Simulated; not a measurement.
# Gaps and decay in MoS2/WS2 stacks, part 3 of 5

How do the layer thicknesses change the gap of MoS2/WS2? The crystals are MoS2 3R layers and WS2 3R layers, on a common net of side 3.17 Å (+0.0 % and +0.0 % against typed lattice constants near PBE's). Layer spacings come from each crystal relaxed along the normal on that net, and the joins take the mean spacing. The stacks are then relaxed. The first steps treat the bulk crystals alone.

PBE+D3(BJ) DFT, plane waves, PAW files (the session's first sound run).

So far, gap on the k-mesh (eV): step 3 (the bulk crystal and its band edges, crystal MoS2 3R layers) 0.775; step 5 (the bulk crystal and its band edges, crystal WS2 3R layers) 0.911.

## Step 7: Band edges of the superlattice, atomic layers of each crystal 3×3

This step: PBE DFT, plane waves, PAW files.

The band edges of this cell are searched, off the mesh as well. The next step's energy window follows from its gap.

input.yaml

```yaml
crystal:
  lattice:
    - [3.17, 0.0, 0.0]
    - [-1.585, 2.74530053, 0.0]
    - [1.585, -0.9151001767, 12.0100509131]
  atoms:
    - { symbol: S, position: [0.3333333333, 0.6666666667, 0.0] }
    - { symbol: Mo, position: [-0.0432128277, 0.0432128277, 0.1296384832] }
    - { symbol: S, position: [0.2468599387, 0.7531400613, 0.259420184] }
    - { symbol: S, position: [-0.16638219, 0.16638219, 0.49914657] }
    - { symbol: W, position: [0.4567836382, 0.5432163618, 0.6296490855] }
    - { symbol: S, position: [-0.253424538, 0.253424538, 0.760273614] }
kpoints:
  mp_grid: { grid: [12, 12, 2] }
  band_path: { path: [VBM, CBM], npoints: 24 }
scf:
  occupations: { method: fixed }
  max_iter: 120
hamiltonian:
  xc: pbe
output:
  eigenvalues: true
  write_potential: true
  write_density: true
  volumetric_format: npy
  elf: true
```

Launch:

```
$ dft run input.yaml --threads 8 --pin off --max-ram 20480MiB --backend cpu --events-out ev --progress --plain --runs-dir out
```

Numbers of over 12 decimals in the logs are rounded to 6 here.

Log:

```text
[...]
Crystal: 6 atoms, lattice volume = 104.519 Å³
Basis set: ecut = 420 eV, 2033 PW (Γ)
Bands: 32, of which v1, the nominal top of the filled ones, is band 26 counted from 1 (25 counted from 0)
Symmetry: 2 space group operations
k-points: 86 of 288 (time reversal used)
[...]
SCF iter   1: F=—  HF=-18954.085994 eV  |F-HF|=—  |Δ(HF+E_count)|=         —  Δρ=5.45e-3  dr2=3.52e-2  ethr=1.77e-3  ⟨swp⟩=5.0  Hψ=10991  notcnv=0  defer=297
[...]
SCF iter   8: F=-18954.092540 eV  HF=-18954.092540 eV  |F-HF|=2.15e-8  |Δ(HF+E_count)|=   1.61e-7  Δρ=3.35e-6  dr2=3.95e-8  ethr=1.92e-10  ⟨swp⟩=8.6  Hψ=9630  notcnv=0
SCF 1 converged in 8 iterations: F = -18954.092540 eV  dr2 = 3.95e-8
[...]
SCF converged after 8 iterations
Free energy (F): -18954.092540 eV
[...]
Internal energy: -18954.092540 eV  (E = F + TS)
E sigma→0 (E₀):  -18954.092540 eV
Fermi energy:    11.833196 eV
[...]
--- Band table (eV; the first three rows and the last of 86) ---
  k-point 0: bands = [... 22 lower, 9.5000, 10.4960, 10.5966, 11.8332, 13.6876, 13.6876, 13.9060, 13.9060, ... 2 higher]
  k-point 1: bands = [... 22 lower, 9.4935, 9.4935, 11.4643, 11.6138, 13.6919, 13.6919, 13.9033, 13.9033, ... 2 higher]
  k-point 2: bands = [... 22 lower, 9.5209, 10.4806, 10.7017, 11.5830, 13.5972, 13.7414, 13.7980, 13.8568, ... 2 higher]
  k-point 85: bands = [... 22 lower, 9.8355, 9.9361, 10.1804, 10.2845, 13.2117, 13.7330, 14.0139, 14.4495, ... 2 higher]
```

Wall time 19 s (8 threads of Intel Xeon at 2.70GHz, shared host); peak memory 0.67 GiB; 2.3 min of CPU time.

Numbers from this step:

```
free energy         : -18954.0925 eV
gap on the k-mesh   : 0.7942 eV
gap on path         : 0.7942 eV, by band count; negative where bands overlap
edge places on path : 0, 1.321 1/A along the path
```

The electronic bands at the labelled points (eV, zero at the Fermi level (highest filled level under fixed occupations); v1 is the highest filled band, c1 the lowest empty one):

```tsv
point	v4	v3	v2	v1	c1	c2	c3	c4
VBM	-2.33	-1.34	-1.24	0.00	1.85	1.85	2.07	2.07
CBM	-3.07	-3.06	-0.91	-0.71	0.79	1.14	2.08	2.33
```

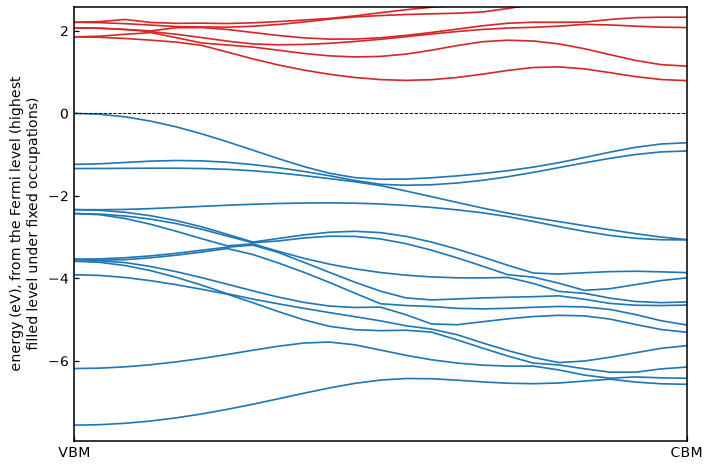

Electronic bands along the path; lines of filled and empty bands in two colours.

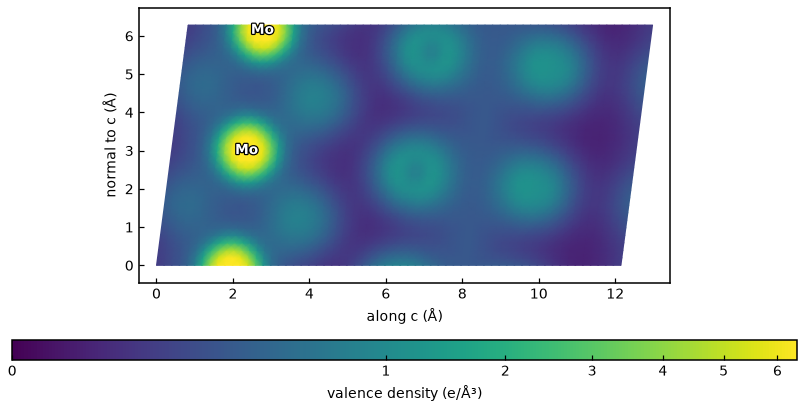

Valence density in the ca plane at fractional y = 0.043, with atoms of Mo within 0.2 Å of it. It is the smooth field of the valence electrons, not physical close to the nuclei. The colour scale is stretched toward low values.

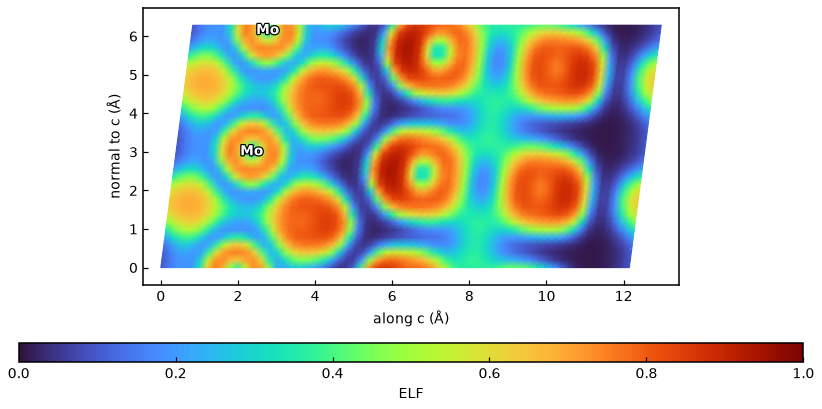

ELF in the ca plane at fractional y = 0.043, with atoms of Mo within 0.2 Å of it. It is the smooth field of the valence electrons, not physical close to the nuclei.

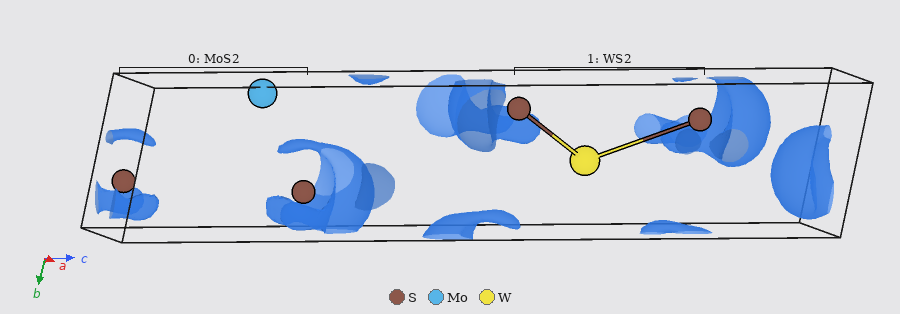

Surface of ELF = 0.85. Bonds to atoms that aren't drawn are left out.

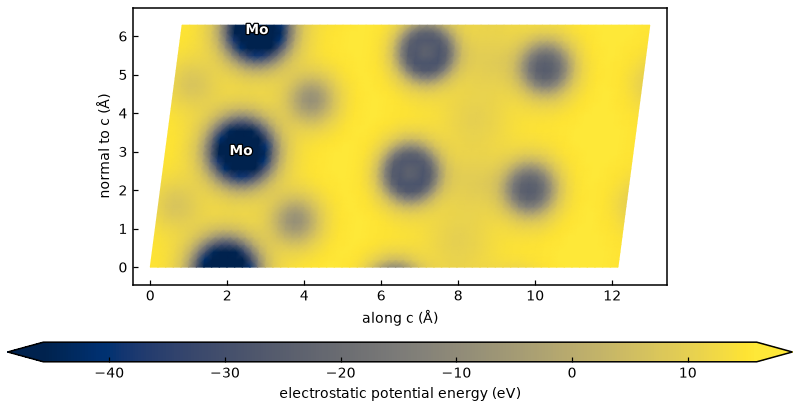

Electrostatic potential energy in the ca plane at fractional y = 0.043, with atoms of Mo within 0.2 Å of it. With pseudopotentials it is smooth inside the atoms' cores, unlike the true potential.

The searched edges give 0.794 eV, as on the mesh.

## Step 8: Minibands and complex bands along the stacking, atomic layers of each crystal 3×3, gap between the searched band edges 0.794246 eV

This step: PBE DFT, plane waves, PAW files; complex bands by layer matching along the plane's normal.

The whole cell is now the period, so open channels are minibands and Im kz is the decay through the stack.

Edit input.yaml of step 7 so:

```diff
@@ -14,3 +14,2 @@
   mp_grid: { grid: [12, 12, 2] }
-  band_path: { path: [VBM, CBM], npoints: 24 }
 scf:
@@ -22,5 +21,6 @@
   eigenvalues: true
-  write_potential: true
-  write_density: true
-  volumetric_format: npy
-  elf: true
+  transmission:
+    leads: [[0, 0]]
+    kpoints: [[0.0, 0.0], [0.3333, 0.3333]]
+    e_range: [-1.5, 2.29]
+    de: 0.05
```

Log:

```text
[...]
Crystal: 6 atoms, lattice volume = 104.519 Å³
Basis set: ecut = 420 eV, 2033 PW (Γ)
Bands: 32, of which v1, the nominal top of the filled ones, is band 26 counted from 1 (25 counted from 0)
Symmetry: 2 space group operations
k-points: 86 of 288 (time reversal used)
[...]
SCF iter   1: F=—  HF=-18954.085994 eV  |F-HF|=—  |Δ(HF+E_count)|=         —  Δρ=5.45e-3  dr2=3.52e-2  ethr=1.77e-3  ⟨swp⟩=5.0  Hψ=10991  notcnv=0  defer=297
[...]
SCF iter   8: F=-18954.092540 eV  HF=-18954.092540 eV  |F-HF|=2.15e-8  |Δ(HF+E_count)|=   1.61e-7  Δρ=3.35e-6  dr2=3.95e-8  ethr=1.92e-10  ⟨swp⟩=8.6  Hψ=9630  notcnv=0
SCF 1 converged in 8 iterations: F = -18954.092540 eV  dr2 = 3.95e-8
[...]
transmission: 17 of 34 steps passed
transmission: 34 of 34 steps passed
SCF converged after 8 iterations
Free energy (F): -18954.092540 eV
[...]
Internal energy: -18954.092540 eV  (E = F + TS)
E sigma→0 (E₀):  -18954.092540 eV
Fermi energy:    11.833196 eV
[...]
--- Band table (eV; the first three rows and the last of 86) ---
  k-point 0: bands = [... 22 lower, 9.5000, 10.4960, 10.5966, 11.8332, 13.6876, 13.6876, 13.9060, 13.9060, ... 2 higher]
  k-point 1: bands = [... 22 lower, 9.4935, 9.4935, 11.4643, 11.6138, 13.6919, 13.6919, 13.9033, 13.9033, ... 2 higher]
  k-point 2: bands = [... 22 lower, 9.5209, 10.4806, 10.7017, 11.5830, 13.5972, 13.7414, 13.7980, 13.8568, ... 2 higher]
  k-point 85: bands = [... 22 lower, 9.8355, 9.9361, 10.1804, 10.2845, 13.2117, 13.7330, 14.0139, 14.4495, ... 2 higher]
--- Transmission ---
  basis      : 85 plane waves across, 17 finite elements along
  points     : 2, as listed
  energies   : 76 from -1.500000 to 2.250000 eV about the Fermi level, 0.050000 eV apart; the leads are filled to 0.397123 eV, and channels, transmission and decay are at 0.400000 eV
  crystal 0  : S4Mo1W1, at the sites [0, 0], period 12.0101 Å: whole cells are its period
    offset         : up to 0.0000 Å between an atom of the period and one for which it stands
    channels       : 0.000000e0 a spin
    conductance    : none, the energies end too early or step too widely for 300 K: set another output.transmission.e_range or a lower de, or, where they end at an eighth of basis.ecutwfc, a higher one
    slowest decay  : 0.3509 /Å at (0.0000, 0.0000)
```

The job ended after 9 s (8 threads; peak memory 0.63 GiB).

This step gave:

| Property | Result |
| --- | --- |
| decay constant at the filling level, zone centre | 0.3509 Å⁻¹ |
| decay constant at the filling level, slowest listed point | 0.3509 Å⁻¹ |

Lower lead, k parallel (0, 0); values up to 1.5 1/Å, a degenerate pair printed once or twice; energies at which all values exceed this have no row. Table of Im kz of the slowest decaying states by energy, zero at the highest filled level on the SCF mesh:

```tsv
energy (eV)	decay 1 (Å⁻¹)	decay 2 (Å⁻¹)	decay 3 (Å⁻¹)	decay 4 (Å⁻¹)
-1.500	0.688	0.978	1.11	-
-1.000	0.728	0.943	1.05	-
-0.500	0.734	0.902	0.973	1.47
0.000	0.00316	0.720	0.851	0.882
0.500	0.408	0.688	0.742	0.786
1.000	0.604	0.638	0.694	1.34
1.500	0.551	0.616	1.29	-
2.000	0.310	0.310	0.341	0.617
```

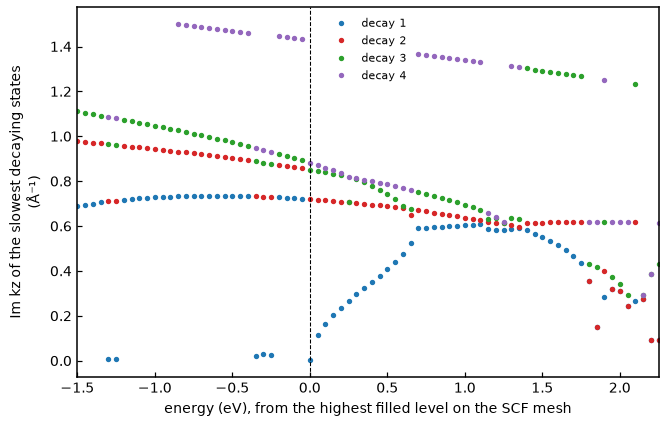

Im kz of the slowest decaying states, plotted against energy.

Lower lead, k parallel (0.3333, 0.3333); values up to 1.5 1/Å, a degenerate pair printed once or twice; energies at which all values exceed this have no row. The Im kz of the slowest decaying states by energy, zero at the highest filled level on the SCF mesh:

```tsv
energy (eV)	decay 1 (Å⁻¹)	decay 2 (Å⁻¹)	decay 3 (Å⁻¹)	decay 4 (Å⁻¹)
-1.500	0.450	0.450	1.34	1.35
-1.000	0.332	0.332	1.35	1.35
-0.500	0.344	1.33	1.33	-
0.000	0.375	1.29	1.29	-
0.500	0.369	0.369	1.23	1.23
1.000	0.366	0.366	1.13	1.13
1.500	0.314	0.314	1.17	1.17
2.000	0.206	0.206	1.18	1.18
```

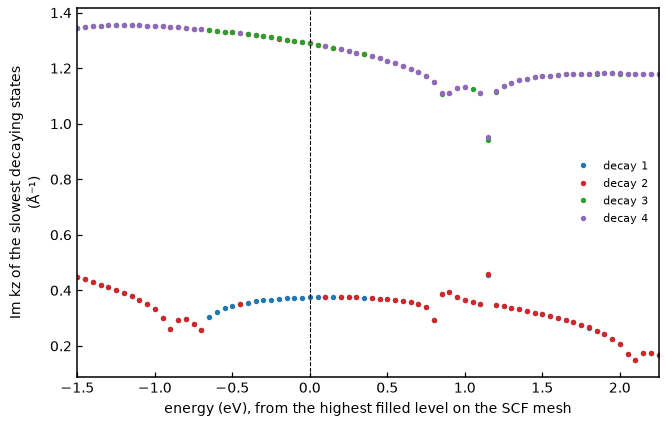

Im kz of the slowest decaying states, plotted against energy.

At +0.40 eV, the grid energy nearest the filling level (the middle of the gap on the SCF mesh), the slowest state at the listed wavevectors decays with κ = 0.351 Å⁻¹, its amplitude falling by e over 2.8 Å.

## Step 9: Relaxation, stack MoS2 6 / WS2 6, atomic layers of each crystal 6×6

This step: PBE+D3(BJ) DFT, plane waves, PAW files.

System of this step: MoS2 (6) / WS2 (6). The cell holds 12 atoms: 8 S, 2 Mo and 2 W. Cell: a = 3.170 Å, b = 3.170 Å, c = 24.090 Å, α = 86.2°, β = 93.8°, γ = 120.0°. Regions: 0: MoS2, 6 atoms (4 S and 2 Mo); 1: WS2, 6 atoms (4 S and 2 W). The structure's axis is c.

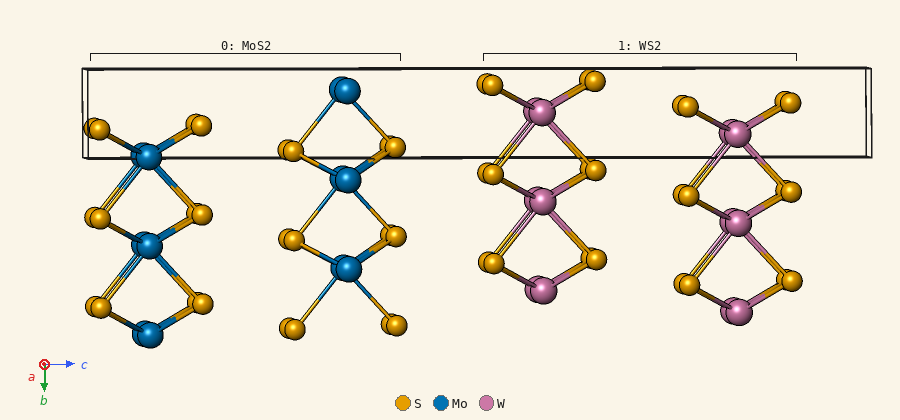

The cell of this step (sulfur orange, molybdenum blue, tungsten pink). Bonds to atoms that aren't drawn are left out. 2×3×1 cells are drawn.

The stack is relaxed at a fixed cell, since the spacings at the joins were only estimated. The total length stays as laid.

input.yaml

```yaml
crystal:
  lattice:
    - [3.17, 0.0, 0.0]
    - [-1.585, 2.74530053, 0.0]
    - [-1.585, 0.9151001767, 24.0201018261]
  atoms:
    - { symbol: S, position: [0.3333333333, 0.6666666667, 0.0] }
    - { symbol: Mo, position: [0.0216064139, -0.0216064139, 0.0648192416] }
    - { symbol: S, position: [0.3765700307, 0.6234299693, 0.129710092] }
    - { symbol: S, position: [0.0829870143, -0.0829870143, 0.2489610428] }
    - { symbol: Mo, position: [0.7712600948, 0.2287399052, 0.3137802844] }
    - { symbol: S, position: [0.1262237116, -0.1262237116, 0.3786711348] }
    - { symbol: S, position: [0.8328447759, 0.1671552241, 0.4985343278] }
    - { symbol: W, position: [0.5212618619, 0.4787381381, 0.5637855856] }
    - { symbol: S, position: [0.8763659499, 0.1236340501, 0.6290978498] }
    - { symbol: S, position: [0.583191095, 0.416808905, 0.749573285] }
    - { symbol: W, position: [0.2716081809, -0.2716081809, 0.8148245428] }
    - { symbol: S, position: [0.626712269, 0.373287731, 0.880136807] }
kpoints:
  mp_grid: { grid: [12, 12, 2] }
scf:
  occupations: { method: fixed }
  max_iter: 120
hamiltonian:
  xc: pbe
  dispersion: d3bj
output:
  eigenvalues: false
  forces: true
relax:
  f_tol: 0.02
  max_steps: 40
```

Log:

```text
[...]
Crystal: 12 atoms, lattice volume = 209.037 Å³
Basis set: ecut = 420 eV, 4077 PW (Γ), exchange–correlation on 48×48×324 points (8 copies of the dense FFT grid, shifted against one another)
Bands: 64, of which v1, the nominal top of the filled ones, is band 52 counted from 1 (51 counted from 0)
Symmetry: 2 space group operations
k-points: 86 of 288 (time reversal used)
[...]
SCF iter   1: F=—  HF=-37913.392720 eV  |F-HF|=—  |Δ(HF+E_count)|=         —  Δρ=5.38e-3  dr2=5.72e-2  ethr=1.77e-3  ⟨swp⟩=5.0  Hψ=19361  notcnv=0  defer=720
[...]
SCF iter   6: F=-37913.409349 eV  HF=-37913.409350 eV  |F-HF|=5.45e-7  |Δ(HF+E_count)|=   2.50e-5  Δρ=4.98e-5  dr2=6.81e-6  ethr=9.62e-9  ⟨swp⟩=3.8  Hψ=21076  notcnv=0
SCF 1 converged in 6 iterations: F = -37913.409349 eV  dr2 = 6.81e-6
[...]
relax step   1: F+E_penalty+E_count = -37913.40934932 eV  Δ(F+E_penalty+E_count) = +0.000e0 eV  max|allowed force component| = 4.976e-3 eV/Å  Δτ_max = 0.0000 Å  (6 SCF iters, dr2 threshold 1.00e-5 eV, accepted)
[...]
SCF iter   4: F=-37913.409353 eV  HF=-37913.409353 eV  |F-HF|=2.56e-8  |Δ(HF+E_count)|=   2.76e-7  Δρ=2.85e-6  dr2=4.60e-8  ethr=9.62e-11  ⟨swp⟩=3.0  Hψ=20874  notcnv=0
SCF 2 converged in 4 iterations: F = -37913.409353 eV  dr2 = 4.60e-8
relax step   2: F+E_penalty+E_count = -37913.40935277 eV  Δ(F+E_penalty+E_count) = -3.453e-6 eV  max|allowed force component| = 5.091e-3 eV/Å  Δτ_max = 0.0000 Å  (4 SCF iters, accepted)
SCF converged after 4 iterations
Free energy (F): -37913.409353 eV
[...]
Internal energy: -37913.409353 eV  (E = F + TS)
E sigma→0 (E₀):  -37913.409353 eV
Fermi energy:    11.840178 eV
[...]
--- Forces (eV/Å), atoms counted from 1 ---
  atom   1  S     -0.00000040     0.00000023    -0.00046148
  atom   2  Mo     0.00000014    -0.00000008     0.00085808
  atom   3  S      0.00000029    -0.00000017    -0.00144252
  atom   4  S     -0.00000040     0.00000023    -0.00132106
  atom   5  Mo     0.00000015    -0.00000009     0.00372883
  atom   6  S      0.00000032    -0.00000018    -0.00470363
  atom   7  S     -0.00000060     0.00000035    -0.00329273
  atom   8  W      0.00000039    -0.00000022     0.00509076
  atom   9  S      0.00000006    -0.00000003     0.00012516
  atom  10  S     -0.00000045     0.00000026    -0.00374505
  atom  11  W      0.00000027    -0.00000016     0.00316826
  atom  12  S      0.00000021    -0.00000012     0.00199361
  max |Σ_I F_I| component: 1.76e-6 eV/Å
--- Relaxed structure (2 steps of the walk, 2 accepted, 0 SCFs on fresh bases) ---
  F+E_penalty+E_count = -37913.40935277 eV   max|allowed force component| = 5.091e-3 eV/Å
  atoms:
    - { symbol: S, position: [0.333333, 0.666667, 0] }
    - { symbol: Mo, position: [0.021606, -0.021606, 0.064819] }
    - { symbol: S, position: [0.376570, 0.623430, 0.129710] }
    - { symbol: S, position: [0.082987, -0.082987, 0.248961] }
    - { symbol: Mo, position: [0.7712600948, 0.228740, 0.313780] }
    - { symbol: S, position: [0.126224, -0.126224, 0.378671] }
    - { symbol: S, position: [0.832845, 0.167155, 0.498534] }
    - { symbol: W, position: [0.521262, 0.478738, 0.563786] }
    - { symbol: S, position: [0.876366, 0.123634, 0.629098] }
    - { symbol: S, position: [0.583191, 0.416809, 0.749573] }
    - { symbol: W, position: [0.271608, -0.271608, 0.814825] }
    - { symbol: S, position: [0.626712269, 0.373288, 0.880137] }
[...]
```

It took 17 s on 8 threads; peak memory 1.3 GiB.

No atom moved by 0.005 Å in the relaxation.

This step gave:

```yaml
free_energy: -37913.4094 eV
fermi_energy: 11.84 eV
```

The largest force component on a free atom ends at 0.0051 eV/Å.

(Part 3 of 5 ends here.)

[Logs are printed without paths, hosts, clocks, repeated set-up lines and the standing remarks that a program may print on its own settings, such as how far it seeks lower states.]

[Hosts, paths, dates, database ids (printed as entryN), source tags and the programs' standing remarks are cut or masked in the printed files.]
